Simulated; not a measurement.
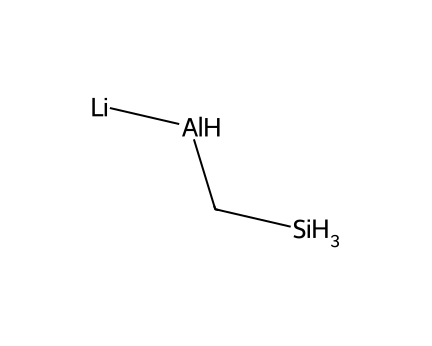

(Drawn from a calculation with the program.)

Write the SMILES.

Answer. [Li][AlH][CH2][SiH3]

What is the molecular formula?

Answer. CH6AlLiSi.

An optimisation with PBE0-D4/def2-TZVP gave a structure of which point group?

Answer. C1. Other conformers may differ.

The PBE0-D4/def2-TZVP relaxation behind this (10 atoms in its input) took 2.9 min of wall time on 2 threads of Arm Neoverse V1. The host was shared, and the program was a development build.
